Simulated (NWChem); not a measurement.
## Run report: C$_{2}$H$_{6}$Ni, energy and gradient calculation

- system: C$_{2}$H$_{6}$Ni, multiplicity 3, SMILES [CH3][Ni][CH3]
- method: B3LYP/6-31G*, UKS (NWChem 7.3.0)

The run did not end well. The geometry comes from this level: GFN2-xTB.

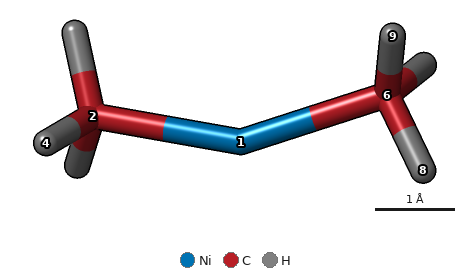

*The structure (stick view, seen at a tilt; atoms are numbered from 1 in the order of the input). Sticks mark near contacts.*

What the run reported:

```tsv
quantity	value
outcome	stopped at the time limit
basis functions	81
hardware	1 thread of Intel Xeon @ 2.50GHz (Skylake/Cascade Lake), 16 GiB of memory available, shared host
wall time	6.4 min
peak memory	0.14 GiB
```

What went wrong:

The run was cut off by its time limit, so the output is incomplete.

Input file:
```
start calc
title "C2H6Ni gradient"
memory total 2200 mb
charge 0

geometry noautosym nocenter noautoz
  Ni    0.210240   -0.396690   -0.006560
  C    -0.011510    0.000130    1.908600
  H    -0.480080    0.968380    2.114940
  H     1.008500   -0.028420    2.327230
  H    -0.628220   -0.817860    2.315260
  C    -0.014130    0.045000   -1.907060
  H    -1.069250    0.102390   -2.201000
  H     0.473660   -0.839130   -2.364920
  H     0.510800    0.966190   -2.186490
end

basis cartesian
  * library 6-31G*
end

dft
  xc b3lyp
  mult 3
  grid xfine
  convergence energy 1e-08
  maxiter 100
  mulliken
end

task dft gradient
```

Launched with:
```bash
nwchem calc.nw > calc.out
```

What the program printed:
```
Northwest Computational Chemistry Package (NWChem) 7.3.0
             --------------------------------------------------------

           Job information
           ---------------

    nwchem branch   = 7.3.0
    use scalapack   = T
    input           = calc.nw
    prefix          = calc.
    data base       = ./calc.db
    status          = startup
    nproc           =        1

           Memory information
           ------------------

    heap     =     72089594 doubles =      550.0 Mbytes
    stack    =     72089599 doubles =      550.0 Mbytes
    global   =    144179200 doubles =     1100.0 Mbytes (distinct from heap & stack)
    total    =    288358393 doubles =     2200.0 Mbytes
    verify   = yes
    hardfail = no

           Directory information
           ---------------------

  0 permanent = .
  0 scratch   = .

                                NWChem Input Module
                                -------------------

                                  C2H6Ni gradient
                                  ---------------

 Scaling coordinates for geometry "geometry" by  1.889725989
 (inverse scale =  0.529177249)

                             Geometry "geometry" -> ""
                             -------------------------

 Output coordinates in angstroms (scale by  1.889725989 to convert to a.u.)

  No.       Tag          Charge          X              Y              Z
 ---- ---------------- ---------- -------------- -------------- --------------
    1 Ni                  28.0000     0.21024000    -0.39669000    -0.00656000
    2 C                    6.0000    -0.01151000     0.00013000     1.90860000
    3 H                    1.0000    -0.48008000     0.96838000     2.11494000
    4 H                    1.0000     1.00850000    -0.02842000     2.32723000
    5 H                    1.0000    -0.62822000    -0.81786000     2.31526000
    6 C                    6.0000    -0.01413000     0.04500000    -1.90706000
    7 H                    1.0000    -1.06925000     0.10239000    -2.20100000
    8 H                    1.0000     0.47366000    -0.83913000    -2.36492000
    9 H                    1.0000     0.51080000     0.96619000    -2.18649000

      Atomic Mass
      -----------

      Ni                57.935300
      C                 12.000000
      H                  1.007825

 Effective nuclear repulsion energy (a.u.)     155.0516010119

            Nuclear Dipole moment (a.u.)
            ----------------------------
        X                 Y               Z
 ---------------- ---------------- ----------------
    10.4847478052   -19.8137580930    -0.3201573770

            XYZ format geometry
            -------------------
     9
 geometry
 Ni                    0.21024000    -0.39669000    -0.00656000
 C                    -0.01151000     0.00013000     1.90860000
 H                    -0.48008000     0.96838000     2.11494000
 H                     1.00850000    -0.02842000     2.32723000
 H                    -0.62822000    -0.81786000     2.31526000
 C                    -0.01413000     0.04500000    -1.90706000
 H                    -1.06925000     0.10239000    -2.20100000
 H                     0.47366000    -0.83913000    -2.36492000
 H                     0.51080000     0.96619000    -2.18649000

 ==============================================================================
                                internuclear distances
 ------------------------------------------------------------------------------
       center one      |      center two      | atomic units |  angstroms
 ------------------------------------------------------------------------------
    2 C                |   1 Ni               |     3.71968  |     1.96837
    3 H                |   2 C                |     2.06978  |     1.09528
    4 H                |   2 C                |     2.08426  |     1.10294
    5 H                |   2 C                |     2.08283  |     1.10218
    6 C                |   1 Ni               |     3.71144  |     1.96401
    7 H                |   6 C                |     2.07265  |     1.09680
    8 H                |   6 C                |     2.09518  |     1.10872
    9 H                |   6 C                |     2.07201  |     1.09646
 ------------------------------------------------------------------------------
                         number of included internuclear distances:          8
 ==============================================================================

 ==============================================================================
                                 internuclear angles
 ------------------------------------------------------------------------------
        center 1       |       center 2       |       center 3       |  degrees
 ------------------------------------------------------------------------------
    2 C                |   1 Ni               |   6 C                |   152.04
    1 Ni               |   2 C                |   3 H                |   114.19
    1 Ni               |   2 C                |   4 H                |   105.06
    1 Ni               |   2 C                |   5 H                |   105.81
    3 H                |   2 C                |   4 H                |   110.31
    3 H                |   2 C                |   5 H                |   110.32
    4 H                |   2 C                |   5 H                |   110.99
    1 Ni               |   6 C                |   7 H                |   112.40
    1 Ni               |   6 C                |   8 H                |    99.79
    1 Ni               |   6 C                |   9 H                |   112.39
    7 H                |   6 C                |   8 H                |   110.75
    7 H                |   6 C                |   9 H                |   110.38
    8 H                |   6 C                |   9 H                |   110.74
 ------------------------------------------------------------------------------
                            number of included internuclear angles:         13
 ==============================================================================

 Summary of "ao basis" -> "" (cartesian)
 ------------------------------------------------------------------------------
       Tag                 Description            Shells   Functions and Types
 ---------------- ------------------------------  ------  ---------------------
 *                           6-31G*                   on all atoms

                                 NWChem DFT Module
                                 -----------------

                                  C2H6Ni gradient

                      Basis "ao basis" -> "ao basis" (cartesian)
                      -----
  [basis functions not shown]

 Summary of "ao basis" -> "ao basis" (cartesian)
 ------------------------------------------------------------------------------
       Tag                 Description            Shells   Functions and Types
 ---------------- ------------------------------  ------  ---------------------
 Ni                          6-31G*                 12       39   5s4p2d1f
 C                           6-31G*                  6       15   3s2p1d
 H                           6-31G*                  2        2   2s

 Summary of "ao basis" -> "ao basis" (cartesian)
 ------------------------------------------------------------------------------
       Tag                 Description            Shells   Functions and Types
 ---------------- ------------------------------  ------  ---------------------
 Ni                          6-31G*                 12       39   5s4p2d1f
 C                           6-31G*                  6       15   3s2p1d
 H                           6-31G*                  2        2   2s

  Caching 1-el integrals
  itol2e modified to match energy
  convergence criterion.
  tol_rho modified to match energy
  convergence criterion.

            General Information
            -------------------
          SCF calculation type: DFT
          Wavefunction type:  spin polarized.
          No. of atoms     :     9
          No. of electrons :    46
           Alpha electrons :    24
            Beta electrons :    22
          Charge           :     0
          Spin multiplicity:     3
          Use of symmetry is: off; symmetry adaption is: off
          Maximum number of iterations: 100
          AO basis - number of functions:    81
                     number of shells:    36
          Convergence on energy requested:  1.00D-08
          Convergence on density requested:  1.00D-05
          Convergence on gradient requested:  5.00D-04

              XC Information
              --------------
                         B3LYP Method XC Potential
                     Hartree-Fock (Exact) Exchange  0.200
                        Slater Exchange Functional  0.800 local
                    Becke 1988 Exchange Functional  0.720 non-local
              Lee-Yang-Parr Correlation Functional  0.810
                  VWN I RPA Correlation Functional  0.190 local

             Grid Information
             ----------------
          Grid used for XC integration:  xfine
          Radial quadrature: Mura-Knowles
          Angular quadrature: Lebedev.
          Tag              B.-S. Rad. Rad. Pts. Rad. Cut. Ang. Pts.
          ---              ---------- --------- --------- ---------
          Ni                  1.35      160           9.0      1454
          C                   0.70      100          11.0      1454
          H                   0.35      100          12.0      1202
          Grid pruning is: on
          Number of quadrature shells:   960
          Spatial weights used:  Erf1

          Convergence Information
          -----------------------
          Convergence aids based upon iterative change in
          total energy or number of iterations.
          Levelshifting, if invoked, occurs when the
          HOMO/LUMO gap drops below (HL_TOL):  1.00D-02
          DIIS, if invoked, will attempt to extrapolate
          using up to (NFOCK): 10 stored Fock matrices.

                    Damping( 0%)  Levelshifting(0.5)       DIIS
                  --------------- ------------------- ---------------
          dE  on:    start            ASAP                start
          dE off:    2 iters        100 iters           100 iters

      Screening Tolerance Information
      -------------------------------
          Density screening/tol_rho:  1.00D-11
          AO Gaussian exp screening on grid/accAOfunc:  18
          CD Gaussian exp screening on grid/accCDfunc:  20
          XC Gaussian exp screening on grid/accXCfunc:  20
          Schwarz screening/accCoul:  1.00D-09

      Superposition of Atomic Density Guess
      -------------------------------------

 Sum of atomic energies:       -1584.87872683

      Non-variational initial energy
      ------------------------------

 Total energy =   -1585.485610
 1-e energy   =   -2505.736873
 2-e energy   =     765.199662
 HOMO         =      -0.367664
 LUMO         =      -0.253707

   Time after variat. SCF:      1.0

     ---------------------------------------------
      Total Density - Mulliken Population Analysis
     ---------------------------------------------

    Atom       Charge   Shell Charges
 -----------   ------   -------------------------------------------------------
    1 Ni  28    28.29   2.00  2.00  6.00  2.00  6.00  0.34  0.09  0.19  0.07  6.27  3.31  0.01
    2 C    6     6.66   2.00  0.70  1.84  0.77  1.32  0.03
    3 H    1     0.73   0.45  0.28
    4 H    1     0.73   0.45  0.28
    5 H    1     0.73   0.45  0.28
    6 C    6     6.66   2.00  0.70  1.84  0.77  1.32  0.03
    7 H    1     0.73   0.45  0.28
    8 H    1     0.73   0.44  0.28
    9 H    1     0.73   0.45  0.28

     --------------------------------------------
      Spin Density - Mulliken Population Analysis
     --------------------------------------------

    Atom       Charge   Shell Charges
 -----------   ------   -------------------------------------------------------
    1 Ni  28     0.74   0.00  0.00  0.00  0.00  0.00  0.27  0.07  0.14 -0.00  0.19  0.06  0.00
    2 C    6     0.58   0.00  0.01  0.30  0.01  0.26  0.00
    3 H    1     0.01   0.01  0.00
    4 H    1     0.02   0.01  0.01
    5 H    1     0.02   0.01  0.01
    6 C    6     0.58   0.00  0.01  0.30  0.01  0.26  0.00
    7 H    1     0.01   0.01  0.00
    8 H    1     0.02   0.01  0.01
    9 H    1     0.01   0.01  0.00
   Time prior to 1st pass:      1.0

 Grid_pts file          = ./calc.gridpts.0
 Record size in doubles =  12289        No. of grid_pts per rec  =   3070
 Max. records in memory =    501        Max. recs in file   = *********

           Memory utilization after 1st SCF pass:
           Heap Space remaining (MW):       32.37            32372818
          Stack Space remaining (MW):       72.09            72088628

   convergence    iter        energy       DeltaE   RMS-Dens  Diis-err    time
 ---------------- ----- ----------------- --------- --------- ---------  ------
 d= 0,ls=0.0,diis     1  -1587.3160821358 -1.74D+03  1.13D-01  1.44D+00     8.7
                                                     8.17D-02  1.64D+00
 Grid integrated density:      45.999998282980
 Requested integration accuracy:   0.10E-07
 d= 0,ls=0.5,diis     2  -1561.2449324698  2.61D+01  5.32D-02  3.07D+01    15.3
                                                     1.92D-02  2.89D+01
 Grid integrated density:      45.999998643063
 Requested integration accuracy:   0.10E-07
 d= 0,ls=0.5,diis     3  -1569.5563745476 -8.31D+00  3.47D-02  4.36D+01    22.0
                                                     1.90D-02  2.51D+01
 Grid integrated density:      45.999998889486
 Requested integration accuracy:   0.10E-07
 d= 0,ls=0.5,diis     4  -1576.1946928243 -6.64D+00  2.31D-02  3.55D+01    28.8
                                                     1.80D-02  2.41D+01
 Grid integrated density:      45.999998936779
 Requested integration accuracy:   0.10E-07
 d= 0,ls=0.5,diis     5  -1581.2645749750 -5.07D+00  1.81D-02  2.23D+01    35.5
                                                     1.59D-02  1.74D+01
 Grid integrated density:      45.999999135844
 Requested integration accuracy:   0.10E-07
 d= 0,ls=0.5,diis     6  -1585.1516485553 -3.89D+00  1.26D-02  1.01D+01    42.3
                                                     1.00D-02  7.36D+00
 Grid integrated density:      45.999999363290
 Requested integration accuracy:   0.10E-07
 d= 0,ls=0.5,diis     7  -1586.8726946937 -1.72D+00  8.68D-03  3.47D+00    49.2
                                                     6.84D-03  2.36D+00
 d= 0,ls=0.5,diis     8  -1587.4987084062 -6.26D-01  5.33D-03  1.10D+00    56.3
                                                     4.70D-03  7.66D-01
 d= 0,ls=0.5,diis     9  -1587.7222237564 -2.24D-01  3.88D-03  3.96D-01    63.1
                                                     4.20D-03  2.92D-01
 d= 0,ls=0.5,diis    10  -1587.8247059819 -1.02D-01  2.46D-03  1.01D-01    69.9
                                                     3.31D-03  8.26D-02
  Resetting Diis
 d= 0,ls=0.5,diis    11  -1587.8624364817 -3.77D-02  1.24D-03  1.35D-02    76.7
                                                     2.12D-03  1.41D-02
 d= 0,ls=0.5,diis    12  -1587.8729159316 -1.05D-02  8.03D-04  1.75D-03    85.7
                                                     1.61D-03  3.49D-03
 d= 0,ls=0.5,diis    13  -1587.8767560051 -3.84D-03  4.15D-04  2.80D-03    94.0
                                                     1.13D-03  3.22D-03
 d= 0,ls=0.5,diis    14  -1587.8791963679 -2.44D-03  3.48D-04  7.12D-04   102.5
                                                     1.29D-03  1.58D-03
 d= 0,ls=0.5,diis    15  -1587.8813970160 -2.20D-03  2.03D-04  4.56D-05   110.8
                                                     1.32D-03  1.07D-03
 d= 0,ls=0.5,diis    16  -1587.8833204888 -1.92D-03  1.41D-04  3.31D-05   119.4
                                                     1.34D-03  9.40D-04
 d= 0,ls=0.5,diis    17  -1587.8851208149 -1.80D-03  1.82D-04  1.44D-05   127.9
                                                     1.64D-03  8.16D-04
 d= 0,ls=0.5,diis    18  -1587.8871078057 -1.99D-03  7.78D-05  5.59D-05   136.2
                                                     1.24D-03  7.30D-04
 d= 0,ls=0.5,diis    19  -1587.8885547510 -1.45D-03  2.71D-04  1.43D-05   144.5
                                                     2.11D-03  6.26D-04
 d= 0,ls=0.5,diis    20  -1587.8906169507 -2.06D-03  1.51D-04  3.40D-04   152.8
                                                     1.83D-03  7.22D-04
 d= 0,ls=0.5,diis    21  -1587.8922945402 -1.68D-03  6.21D-05  3.70D-04   161.0
                                                     1.32D-03  7.00D-04
 d= 0,ls=0.5,diis    22  -1587.8934998319 -1.21D-03  1.61D-04  1.47D-04   169.2
                                                     1.60D-03  5.02D-04
 d= 0,ls=0.5,diis    23  -1587.8947735507 -1.27D-03  2.03D-04  2.46D-04   177.6
                                                     1.86D-03  5.65D-04
 d= 0,ls=0.5,diis    24  -1587.8961107614 -1.34D-03  8.61D-05  5.57D-04   186.8
                                                     1.36D-03  8.18D-04
 d= 0,ls=0.5,diis    25  -1587.8971843132 -1.07D-03  5.15D-05  3.34D-04   196.1
                                                     1.14D-03  6.11D-04
 d= 0,ls=0.5,diis    26  -1587.8980728384 -8.89D-04  1.98D-04  1.32D-04   204.7
                                                     1.96D-03  4.13D-04
 d= 0,ls=0.5,diis    27  -1587.8992811200 -1.21D-03  1.08D-04  4.11D-04   212.9
                                                     1.63D-03  6.78D-04
 d= 0,ls=0.5,diis    28  -1587.9003476106 -1.07D-03  1.37D-04  3.27D-04   220.9
                                                     2.01D-03  5.76D-04
 d= 0,ls=0.5,diis    29  -1587.9015242290 -1.18D-03  7.10D-05  3.38D-04   229.0
                                                     1.56D-03  6.04D-04
 d= 0,ls=0.5,diis    30  -1587.9024624408 -9.38D-04  1.69D-04  1.91D-04   237.0
                                                     2.41D-03  4.26D-04
 d= 0,ls=0.5,diis    31  -1587.9036154521 -1.15D-03  7.84D-05  3.07D-04   245.1
                                                     1.76D-03  6.08D-04
 d= 0,ls=0.5,diis    32  -1587.9044777817 -8.62D-04  6.60D-05  2.24D-04   253.5
                                                     1.49D-03  4.53D-04
 d= 0,ls=0.5,diis    33  -1587.9051320925 -6.54D-04  4.57D-05  1.85D-04   261.9
                                                     1.04D-03  3.60D-04
 d= 0,ls=0.5,diis    34  -1587.9056351536 -5.03D-04  1.46D-04  3.96D-05   270.6
                                                     1.72D-03  1.80D-04
 d= 0,ls=0.5,diis    35  -1587.9061732229 -5.38D-04  5.59D-05  1.68D-04   279.2
                                                     1.11D-03  3.24D-04
 d= 0,ls=0.5,diis    36  -1587.9065448692 -3.72D-04  9.59D-05  1.27D-04   287.9
                                                     1.27D-03  2.33D-04
 d= 0,ls=0.5,diis    37  -1587.9069388422 -3.94D-04  5.89D-05  7.88D-05   296.5
                                                     9.35D-04  1.87D-04
 d= 0,ls=0.5,diis    38  -1587.9071755273 -2.37D-04  7.94D-05  5.57D-05   304.7
                                                     9.34D-04  1.29D-04
 d= 0,ls=0.5,diis    39  -1587.9073896647 -2.14D-04  8.50D-05  5.97D-05   313.0
                                                     8.22D-04  1.21D-04
 d= 0,ls=0.5,diis    40  -1587.9075478862 -1.58D-04  3.75D-05  8.35D-05   321.6
                                                     2.85D-04  1.27D-04
 d= 0,ls=0.5,diis    41  -1587.9076292909 -8.14D-05  7.47D-05  1.01D-05   330.2
                                                     5.21D-04  3.72D-05
 d= 0,ls=0.5,diis    42  -1587.9077042729 -7.50D-05  4.63D-05  4.52D-05   339.0
                                                     4.67D-04  6.14D-05
 d= 0,ls=0.5,diis    43  -1587.9077647447 -6.05D-05  3.71D-05  6.48D-05   347.7
                                                     4.45D-04  7.06D-05
 d= 0,ls=0.5,diis    44  -1587.9078222766 -5.75D-05  2.88D-05  6.30D-05   357.5
                                                     4.29D-04  6.60D-05
 d= 0,ls=0.5,diis    45  -1587.9078745166 -5.22D-05  2.38D-05  4.80D-05   365.9
                                                     4.36D-04  5.13D-05
 d= 0,ls=0.5,diis    46  -1587.9079174472 -4.29D-05  2.03D-05  3.95D-05   374.4
                                                     4.05D-04  4.22D-05
 d= 0,ls=0.5,diis    47  -1587.9079524741 -3.50D-05  2.65D-05  3.20D-05   382.5
                                                     4.45D-04  3.44D-05
```
